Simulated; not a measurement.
CH₅BSi₂: molecular dynamics (part 1 of 3)

The run: molecular dynamics of CH₅BSi₂. Method and program: RKS PBE0/6-31G*.

It belongs to a series of runs on one base structure; here: dynamics from the start. Figures and captions count atoms from 1; the log counts them from 0 in places.

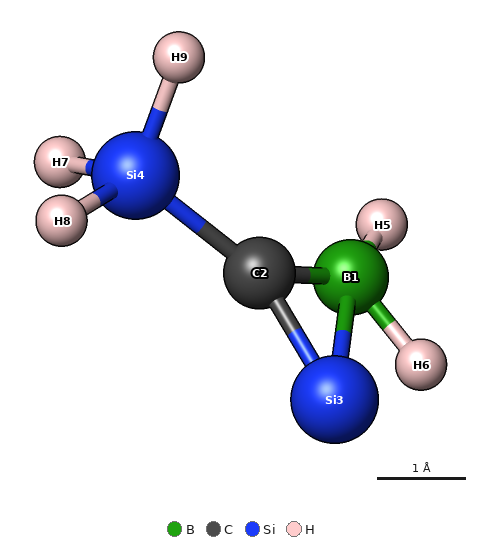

**Figure 1.** The input geometry (ball-and-stick view, seen at a tilt; atoms are numbered from 1 in the order of the input). Bond lengths as drawn: B–C 1.46 Å, B–H 1.19 to 1.29 Å, B–Si 2.11 Å, C–Si 1.77 to 1.84 Å and H–Si 1.49 Å.

The input
```yaml
crystal:
  periodic: [false, false, false]
  atoms:
    - { symbol: B, position_ang: [0.536238, 1.431953, -0.308752] }
    - { symbol: C, position_ang: [0.453914, 0.0296, 0.102106] }
    - { symbol: Si, position_ang: [2.165106, 0.321057, 0.437951] }
    - { symbol: Si, position_ang: [-0.885548, -1.230072, 0.156555] }
    - { symbol: H, position_ang: [-0.161, 2.29238, -0.751537] }
    - { symbol: H, position_ang: [1.725421, 1.917667, -0.157765] }
    - { symbol: H, position_ang: [-1.550335, -1.348988, -1.172352] }
    - { symbol: H, position_ang: [-0.365997, -2.575423, 0.535232] }
    - { symbol: H, position_ang: [-1.91779, -0.838154, 1.158562] }
basis:
  gaussian: { orbitals: "6-31G*" }
hamiltonian:
  xc: pbe0
md:
  timestep: 0.5
  n_steps: 100
  ensemble: nve
  temperature: 1000.0
  initial_velocities: maxwell_boltzmann
  seed: 656608
```

Machine: 1 thread of an Arm (aarch64) CPU, shared host.

Launch command:
```bash
dft run input.yaml --threads 1 --pin off --max-ram 2048MiB --backend cpu --events-out ev --progress --plain --runs-dir out
```

The program's output
```
Engine: dft, aarch64-unknown-linux-gnu
Functional definition: PBE0
  parameter a = 0.25
  parameter kappa = 0.804
  parameter beta = 0.06672455060314922
  exchange = (1 - a)*pbe_x(kappa = kappa, mu = beta*pi^2/3) + a*exact_x
  correlation = pbe_c(beta = beta)
845 factors; integrals over basis functions are off by at most 6.6e-4 eV
mean field evaluation 1: about -17532.0832 eV, gradient 4.9e1 eV
mean field evaluation 2: about -17512.2546 eV, gradient 8.8e1 eV
mean field evaluation 4: about -17538.2738 eV, gradient 4.9e0 eV
mean field evaluation 8: about -17538.3705 eV, gradient 4.4e-2 eV
mean field -17538.37052221 eV, -644.5232287568 hartree, gradient 5.6e-5 eV, S^2 0.000000; 0 other end points of the search recorded, 0 dependent functions left out
the calculation of the forces begins
reference -17538.37054960 eV, -644.5232297633 hartree; 22, 22 occupied and 56, 56 virtual orbitals, 845 factors
md step     0: t =     0.00 fs  T =  1000.0 K  F+E_penalty+E_count = -17538.37052221 eV  E_kin = 0.904820 eV  conserved = -17537.46570222 eV  (24 SCF iters)
these checks for a lower state are left out or cut short: starts, cluster_reference, orbital_swaps, neighbouring_geometries, increment
845 factors; integrals over basis functions are off by at most 6.8e-4 eV
mean field evaluation 16: about -17538.3286 eV, gradient 1.1e0 eV
mean field -17538.35093784 eV, -644.5225090445 hartree, gradient 8.6e-5 eV, S^2 0.000000; 0 other end points of the search recorded, 0 dependent functions left out
the calculation of the forces begins
reference -17538.35096523 eV, -644.5225100510 hartree; 22, 22 occupied and 56, 56 virtual orbitals, 845 factors
md step     1: t =     0.50 fs  T =   978.5 K  F+E_penalty+E_count = -17538.35093784 eV  E_kin = 0.885393 eV  conserved = -17537.46554466 eV  (26 SCF iters)
[... from here on the SCF iterations and repeated set-up lines of each step are left out, up to the last step ...]
md step     2: t =     1.00 fs  T =   917.2 K  F+E_penalty+E_count = -17538.29492362 eV  E_kin = 0.829945 eV  conserved = -17537.46497893 eV  (26 SCF iters)
md step     3: t =     1.50 fs  T =   826.1 K  F+E_penalty+E_count = -17538.21155078 eV  E_kin = 0.747486 eV  conserved = -17537.46406506 eV  (26 SCF iters)
md step     4: t =     2.00 fs  T =   720.8 K  F+E_penalty+E_count = -17538.11517227 eV  E_kin = 0.652186 eV  conserved = -17537.46298638 eV  (26 SCF iters)
md step     5: t =     2.50 fs  T =   619.5 K  F+E_penalty+E_count = -17538.02252559 eV  E_kin = 0.560499 eV  conserved = -17537.46202633 eV  (27 SCF iters)
md step     6: t =     3.00 fs  T =   538.2 K  F+E_penalty+E_count = -17537.94840044 eV  E_kin = 0.486931 eV  conserved = -17537.46146960 eV  (27 SCF iters)
md step     7: t =     3.50 fs  T =   486.2 K  F+E_penalty+E_count = -17537.90139361 eV  E_kin = 0.439937 eV  conserved = -17537.46145628 eV  (23 SCF iters)
md step     8: t =     4.00 fs  T =   464.1 K  F+E_penalty+E_count = -17537.88180997 eV  E_kin = 0.419903 eV  conserved = -17537.46190664 eV  (25 SCF iters)
md step     9: t =     4.50 fs  T =   464.4 K  F+E_penalty+E_count = -17537.88279660 eV  E_kin = 0.420221 eV  conserved = -17537.46257556 eV  (25 SCF iters)
md step    10: t =     5.00 fs  T =   476.1 K  F+E_penalty+E_count = -17537.89393834 eV  E_kin = 0.430743 eV  conserved = -17537.46319552 eV  (27 SCF iters)
md step    11: t =     5.50 fs  T =   488.1 K  F+E_penalty+E_count = -17537.90527572 eV  E_kin = 0.441678 eV  conserved = -17537.46359749 eV  (27 SCF iters)
md step    12: t =     6.00 fs  T =   493.1 K  F+E_penalty+E_count = -17537.90995540 eV  E_kin = 0.446208 eV  conserved = -17537.46374764 eV  (28 SCF iters)
md step    13: t =     6.50 fs  T =   487.6 K  F+E_penalty+E_count = -17537.90492529 eV  E_kin = 0.441219 eV  conserved = -17537.46370678 eV  (27 SCF iters)
md step    14: t =     7.00 fs  T =   471.5 K  F+E_penalty+E_count = -17537.89018071 eV  E_kin = 0.426614 eV  conserved = -17537.46356679 eV  (28 SCF iters)
md step    15: t =     7.50 fs  T =   446.6 K  F+E_penalty+E_count = -17537.86745412 eV  E_kin = 0.404049 eV  conserved = -17537.46340549 eV  (28 SCF iters)
md step    16: t =     8.00 fs  T =   415.3 K  F+E_penalty+E_count = -17537.83906381 eV  E_kin = 0.375802 eV  conserved = -17537.46326207 eV  (28 SCF iters)
md step    17: t =     8.50 fs  T =   380.4 K  F+E_penalty+E_count = -17537.80730323 eV  E_kin = 0.344170 eV  conserved = -17537.46313363 eV  (28 SCF iters)
md step    18: t =     9.00 fs  T =   344.2 K  F+E_penalty+E_count = -17537.77443063 eV  E_kin = 0.311441 eV  conserved = -17537.46298962 eV  (27 SCF iters)
md step    19: t =     9.50 fs  T =   309.8 K  F+E_penalty+E_count = -17537.74306925 eV  E_kin = 0.280276 eV  conserved = -17537.46279337 eV  (28 SCF iters)
md step    20: t =    10.00 fs  T =   280.9 K  F+E_penalty+E_count = -17537.71667678 eV  E_kin = 0.254146 eV  conserved = -17537.46253119 eV  (25 SCF iters)
md step    21: t =    10.50 fs  T =   262.4 K  F+E_penalty+E_count = -17537.69965573 eV  E_kin = 0.237418 eV  conserved = -17537.46223782 eV  (24 SCF iters)
md step    22: t =    11.00 fs  T =   259.4 K  F+E_penalty+E_count = -17537.69675132 eV  E_kin = 0.234750 eV  conserved = -17537.46200100 eV  (25 SCF iters)
md step    23: t =    11.50 fs  T =   276.0 K  F+E_penalty+E_count = -17537.71169532 eV  E_kin = 0.249764 eV  conserved = -17537.46193168 eV  (25 SCF iters)
md step    24: t =    12.00 fs  T =   313.3 K  F+E_penalty+E_count = -17537.74554575 eV  E_kin = 0.283436 eV  conserved = -17537.46210939 eV  (24 SCF iters)
md step    25: t =    12.50 fs  T =   368.0 K  F+E_penalty+E_count = -17537.79552891 eV  E_kin = 0.332995 eV  conserved = -17537.46253371 eV  (28 SCF iters)
md step    26: t =    13.00 fs  T =   433.2 K  F+E_penalty+E_count = -17537.85508077 eV  E_kin = 0.391963 eV  conserved = -17537.46311757 eV  (28 SCF iters)
md step    27: t =    13.50 fs  T =   498.9 K  F+E_penalty+E_count = -17537.91517867 eV  E_kin = 0.451450 eV  conserved = -17537.46372877 eV  (28 SCF iters)
md step    28: t =    14.00 fs  T =   555.0 K  F+E_penalty+E_count = -17537.96637720 eV  E_kin = 0.502134 eV  conserved = -17537.46424299 eV  (27 SCF iters)
md step    29: t =    14.50 fs  T =   592.6 K  F+E_penalty+E_count = -17538.00074954 eV  E_kin = 0.536173 eV  conserved = -17537.46457635 eV  (27 SCF iters)
md step    30: t =    15.00 fs  T =   606.3 K  F+E_penalty+E_count = -17538.01324668 eV  E_kin = 0.548564 eV  conserved = -17537.46468276 eV  (27 SCF iters)
md step    31: t =    15.50 fs  T =   594.5 K  F+E_penalty+E_count = -17538.00248094 eV  E_kin = 0.537947 eV  conserved = -17537.46453365 eV  (26 SCF iters)
md step    32: t =    16.00 fs  T =   560.4 K  F+E_penalty+E_count = -17537.97115873 eV  E_kin = 0.507040 eV  conserved = -17537.46411857 eV  (28 SCF iters)
md step    33: t =    16.50 fs  T =   511.3 K  F+E_penalty+E_count = -17537.92614059 eV  E_kin = 0.462663 eV  conserved = -17537.46347733 eV  (28 SCF iters)
md step    34: t =    17.00 fs  T =   458.6 K  F+E_penalty+E_count = -17537.87768561 eV  E_kin = 0.414948 eV  conserved = -17537.46273794 eV  (28 SCF iters)
md step    35: t =    17.50 fs  T =   414.7 K  F+E_penalty+E_count = -17537.83738345 eV  E_kin = 0.375273 eV  conserved = -17537.46211024 eV  (25 SCF iters)
md step    36: t =    18.00 fs  T =   390.3 K  F+E_penalty+E_count = -17537.81495405 eV  E_kin = 0.353151 eV  conserved = -17537.46180305 eV  (25 SCF iters)
md step    37: t =    18.50 fs  T =   390.4 K  F+E_penalty+E_count = -17537.81515031 eV  E_kin = 0.353245 eV  conserved = -17537.46190576 eV  (25 SCF iters)
md step    38: t =    19.00 fs  T =   413.4 K  F+E_penalty+E_count = -17537.83642598 eV  E_kin = 0.374091 eV  conserved = -17537.46233504 eV  (25 SCF iters)
md step    39: t =    19.50 fs  T =   452.3 K  F+E_penalty+E_count = -17537.87213634 eV  E_kin = 0.409246 eV  conserved = -17537.46289050 eV  (26 SCF iters)
md step    40: t =    20.00 fs  T =   497.5 K  F+E_penalty+E_count = -17537.91348260 eV  E_kin = 0.450108 eV  conserved = -17537.46337482 eV  (28 SCF iters)
md step    41: t =    20.50 fs  T =   540.2 K  F+E_penalty+E_count = -17537.95249839 eV  E_kin = 0.488818 eV  conserved = -17537.46368078 eV  (28 SCF iters)
md step    42: t =    21.00 fs  T =   574.7 K  F+E_penalty+E_count = -17537.98376620 eV  E_kin = 0.519960 eV  conserved = -17537.46380633 eV  (28 SCF iters)
md step    43: t =    21.50 fs  T =   597.7 K  F+E_penalty+E_count = -17538.00459693 eV  E_kin = 0.540783 eV  conserved = -17537.46381419 eV  (28 SCF iters)
md step    44: t =    22.00 fs  T =   608.3 K  F+E_penalty+E_count = -17538.01421595 eV  E_kin = 0.550438 eV  conserved = -17537.46377818 eV  (27 SCF iters)
md step    45: t =    22.50 fs  T =   606.7 K  F+E_penalty+E_count = -17538.01271248 eV  E_kin = 0.548963 eV  conserved = -17537.46374914 eV  (27 SCF iters)
md step    46: t =    23.00 fs  T =   593.0 K  F+E_penalty+E_count = -17538.00030362 eV  E_kin = 0.536567 eV  conserved = -17537.46373711 eV  (27 SCF iters)
md step    47: t =    23.50 fs  T =   567.5 K  F+E_penalty+E_count = -17537.97718313 eV  E_kin = 0.513471 eV  conserved = -17537.46371201 eV  (27 SCF iters)
md step    48: t =    24.00 fs  T =   530.9 K  F+E_penalty+E_count = -17537.94395512 eV  E_kin = 0.480338 eV  conserved = -17537.46361747 eV  (28 SCF iters)
md step    49: t =    24.50 fs  T =   485.2 K  F+E_penalty+E_count = -17537.90244205 eV  E_kin = 0.439046 eV  conserved = -17537.46339651 eV  (28 SCF iters)
md step    50: t =    25.00 fs  T =   434.8 K  F+E_penalty+E_count = -17537.85647950 eV  E_kin = 0.393457 eV  conserved = -17537.46302300 eV  (28 SCF iters)
md step    51: t =    25.50 fs  T =   386.5 K  F+E_penalty+E_count = -17537.81221057 eV  E_kin = 0.349676 eV  conserved = -17537.46253458 eV  (28 SCF iters)
md step    52: t =    26.00 fs  T =   348.6 K  F+E_penalty+E_count = -17537.77743099 eV  E_kin = 0.315390 eV  conserved = -17537.46204069 eV  (25 SCF iters)
md step    53: t =    26.50 fs  T =   329.6 K  F+E_penalty+E_count = -17537.75987896 eV  E_kin = 0.298185 eV  conserved = -17537.46169346 eV  (25 SCF iters)
md step    54: t =    27.00 fs  T =   335.2 K  F+E_penalty+E_count = -17537.76492746 eV  E_kin = 0.303303 eV  conserved = -17537.46162476 eV  (25 SCF iters)
md step    55: t =    27.50 fs  T =   366.6 K  F+E_penalty+E_count = -17537.79361376 eV  E_kin = 0.331730 eV  conserved = -17537.46188329 eV  (25 SCF iters)
md step    56: t =    28.00 fs  T =   419.4 K  F+E_penalty+E_count = -17537.84191994 eV  E_kin = 0.379508 eV  conserved = -17537.46241240 eV  (25 SCF iters)
md step    57: t =    28.50 fs  T =   484.7 K  F+E_penalty+E_count = -17537.90163222 eV  E_kin = 0.438551 eV  conserved = -17537.46308099 eV  (30 SCF iters)
md step    58: t =    29.00 fs  T =   551.1 K  F+E_penalty+E_count = -17537.96235355 eV  E_kin = 0.498616 eV  conserved = -17537.46373747 eV  (31 SCF iters)
md step    59: t =    29.50 fs  T =   607.4 K  F+E_penalty+E_count = -17538.01386621 eV  E_kin = 0.549615 eV  conserved = -17537.46425149 eV  (27 SCF iters)
md step    60: t =    30.00 fs  T =   645.1 K  F+E_penalty+E_count = -17538.04819033 eV  E_kin = 0.583656 eV  conserved = -17537.46453445 eV  (29 SCF iters)
md step    61: t =    30.50 fs  T =   659.3 K  F+E_penalty+E_count = -17538.06104901 eV  E_kin = 0.596519 eV  conserved = -17537.46452971 eV  (29 SCF iters)
md step    62: t =    31.00 fs  T =   650.4 K  F+E_penalty+E_count = -17538.05274887 eV  E_kin = 0.588529 eV  conserved = -17537.46422010 eV  (29 SCF iters)
md step    63: t =    31.50 fs  T =   624.2 K  F+E_penalty+E_count = -17538.02838851 eV  E_kin = 0.564744 eV  conserved = -17537.46364499 eV  (29 SCF iters)
md step    64: t =    32.00 fs  T =   590.4 K  F+E_penalty+E_count = -17537.99712831 eV  E_kin = 0.534201 eV  conserved = -17537.46292757 eV  (29 SCF iters)
md step    65: t =    32.50 fs  T =   561.3 K  F+E_penalty+E_count = -17537.97019062 eV  E_kin = 0.507918 eV  conserved = -17537.46227279 eV  (30 SCF iters)
md step    66: t =    33.00 fs  T =   547.9 K  F+E_penalty+E_count = -17537.95769793 eV  E_kin = 0.495793 eV  conserved = -17537.46190490 eV  (30 SCF iters)
md step    67: t =    33.50 fs  T =   556.3 K  F+E_penalty+E_count = -17537.96531163 eV  E_kin = 0.503352 eV  conserved = -17537.46195992 eV  (31 SCF iters)
md step    68: t =    34.00 fs  T =   585.5 K  F+E_penalty+E_count = -17537.99222343 eV  E_kin = 0.529817 eV  conserved = -17537.46240675 eV  (30 SCF iters)
md step    69: t =    34.50 fs  T =   628.3 K  F+E_penalty+E_count = -17538.03160001 eV  E_kin = 0.568534 eV  conserved = -17537.46306633 eV  (30 SCF iters)
md step    70: t =    35.00 fs  T =   673.6 K  F+E_penalty+E_count = -17538.07321406 eV  E_kin = 0.609501 eV  conserved = -17537.46371303 eV  (30 SCF iters)
md step    71: t =    35.50 fs  T =   710.2 K  F+E_penalty+E_count = -17538.10681741 eV  E_kin = 0.642636 eV  conserved = -17537.46418107 eV  (27 SCF iters)
md step    72: t =    36.00 fs  T =   729.8 K  F+E_penalty+E_count = -17538.12471605 eV  E_kin = 0.660309 eV  conserved = -17537.46440723 eV  (27 SCF iters)
md step    73: t =    36.50 fs  T =   727.7 K  F+E_penalty+E_count = -17538.12285626 eV  E_kin = 0.658442 eV  conserved = -17537.46441418 eV  (30 SCF iters)
md step    74: t =    37.00 fs  T =   703.3 K  F+E_penalty+E_count = -17538.10063311 eV  E_kin = 0.636370 eV  conserved = -17537.46426305 eV  (27 SCF iters)
md step    75: t =    37.50 fs  T =   658.7 K  F+E_penalty+E_count = -17538.06006161 eV  E_kin = 0.596046 eV  conserved = -17537.46401519 eV  (27 SCF iters)
md step    76: t =    38.00 fs  T =   598.1 K  F+E_penalty+E_count = -17538.00488021 eV  E_kin = 0.541166 eV  conserved = -17537.46371440 eV  (27 SCF iters)
md step    77: t =    38.50 fs  T =   526.6 K  F+E_penalty+E_count = -17537.93988809 eV  E_kin = 0.476508 eV  conserved = -17537.46338022 eV  (29 SCF iters)
md step    78: t =    39.00 fs  T =   450.4 K  F+E_penalty+E_count = -17537.87058959 eV  E_kin = 0.407572 eV  conserved = -17537.46301776 eV  (26 SCF iters)
md step    79: t =    39.50 fs  T =   376.2 K  F+E_penalty+E_count = -17537.80303799 eV  E_kin = 0.340407 eV  conserved = -17537.46263061 eV  (31 SCF iters)
md step    80: t =    40.00 fs  T =   311.1 K  F+E_penalty+E_count = -17537.74368593 eV  E_kin = 0.281449 eV  conserved = -17537.46223657 eV  (23 SCF iters)
md step    81: t =    40.50 fs  T =   262.1 K  F+E_penalty+E_count = -17537.69900396 eV  E_kin = 0.237120 eV  conserved = -17537.46188348 eV  (25 SCF iters)
md step    82: t =    41.00 fs  T =   235.4 K  F+E_penalty+E_count = -17537.67466524 eV  E_kin = 0.213015 eV  conserved = -17537.46165054 eV  (25 SCF iters)
md step    83: t =    41.50 fs  T =   235.1 K  F+E_penalty+E_count = -17537.67431169 eV  E_kin = 0.212689 eV  conserved = -17537.46162246 eV  (25 SCF iters)
md step    84: t =    42.00 fs  T =   261.3 K  F+E_penalty+E_count = -17537.69828644 eV  E_kin = 0.236440 eV  conserved = -17537.46184643 eV  (25 SCF iters)
md step    85: t =    42.50 fs  T =   310.2 K  F+E_penalty+E_count = -17537.74296305 eV  E_kin = 0.280664 eV  conserved = -17537.46229869 eV  (25 SCF iters)
md step    86: t =    43.00 fs  T =   373.8 K  F+E_penalty+E_count = -17537.80114627 eV  E_kin = 0.338258 eV  conserved = -17537.46288818 eV  (28 SCF iters)
md step    87: t =    43.50 fs  T =   442.1 K  F+E_penalty+E_count = -17537.86348100 eV  E_kin = 0.399984 eV  conserved = -17537.46349714 eV  (27 SCF iters)
md step    88: t =    44.00 fs  T =   504.3 K  F+E_penalty+E_count = -17537.92029175 eV  E_kin = 0.456267 eV  conserved = -17537.46402487 eV  (27 SCF iters)
md step    89: t =    44.50 fs  T =   551.3 K  F+E_penalty+E_count = -17537.96319837 eV  E_kin = 0.498791 eV  conserved = -17537.46440762 eV  (27 SCF iters)
md step    90: t =    45.00 fs  T =   576.5 K  F+E_penalty+E_count = -17537.98619627 eV  E_kin = 0.521588 eV  conserved = -17537.46460821 eV  (26 SCF iters)
md step    91: t =    45.50 fs  T =   576.6 K  F+E_penalty+E_count = -17537.98631992 eV  E_kin = 0.521725 eV  conserved = -17537.46459463 eV  (26 SCF iters)
md step    92: t =    46.00 fs  T =   552.4 K  F+E_penalty+E_count = -17537.96417184 eV  E_kin = 0.499841 eV  conserved = -17537.46433105 eV  (26 SCF iters)
md step    93: t =    46.50 fs  T =   509.1 K  F+E_penalty+E_count = -17537.92440645 eV  E_kin = 0.460606 eV  conserved = -17537.46380036 eV  (26 SCF iters)
md step    94: t =    47.00 fs  T =   456.2 K  F+E_penalty+E_count = -17537.87583053 eV  E_kin = 0.412776 eV  conserved = -17537.46305441 eV  (26 SCF iters)
md step    95: t =    47.50 fs  T =   406.9 K  F+E_penalty+E_count = -17537.83043149 eV  E_kin = 0.368180 eV  conserved = -17537.46225142 eV  (28 SCF iters)
md step    96: t =    48.00 fs  T =   374.9 K  F+E_penalty+E_count = -17537.80083289 eV  E_kin = 0.339196 eV  conserved = -17537.46163677 eV  (28 SCF iters)
md step    97: t =    48.50 fs  T =   370.4 K  F+E_penalty+E_count = -17537.79657343 eV  E_kin = 0.335140 eV  conserved = -17537.46143343 eV  (25 SCF iters)
md step    98: t =    49.00 fs  T =   396.9 K  F+E_penalty+E_count = -17537.82079817 eV  E_kin = 0.359086 eV  conserved = -17537.46171263 eV  (26 SCF iters)
md step    99: t =    49.50 fs  T =   449.7 K  F+E_penalty+E_count = -17537.86923198 eV  E_kin = 0.406890 eV  conserved = -17537.46234223 eV  (25 SCF iters)
these checks for a lower state are left out or cut short: starts, cluster_reference, orbital_swaps, neighbouring_geometries, increment
845 factors; integrals over basis functions are off by at most 6.4e-4 eV
mean field -17537.93212725 eV, -644.5071180391 hartree, gradient 8.7e-5 eV, S^2 0.000000; 0 other end points of the search recorded, 0 dependent functions left out
the calculation of the forces begins
reference -17537.93215481 eV, -644.5071190520 hartree; 22, 22 occupied and 56, 56 virtual orbitals, 845 factors
845 factors; integrals over basis functions are off by at most 6.4e-4 eV
mean field evaluation 672: about -17537.9321 eV, gradient 4.6e-2 eV
mean field -17537.93212725 eV, -644.5071180391 hartree, gradient 8.7e-5 eV, S^2 0.000000; 1 other end points of the search recorded, 0 dependent functions left out
the calculation of the forces begins
reference -17537.93215481 eV, -644.5071190520 hartree; 22, 22 occupied and 56, 56 virtual orbitals, 845 factors
md step   100: t =    50.00 fs  T =   518.4 K  F+E_penalty+E_count = -17537.93212725 eV  E_kin = 0.469059 eV  conserved = -17537.46306830 eV  (26 SCF iters)
```

The PBE0/6-31G* dynamics run behind this (9 atoms in its input) took 5.3 min of wall time on one thread (processor not recorded). The program was a development build.
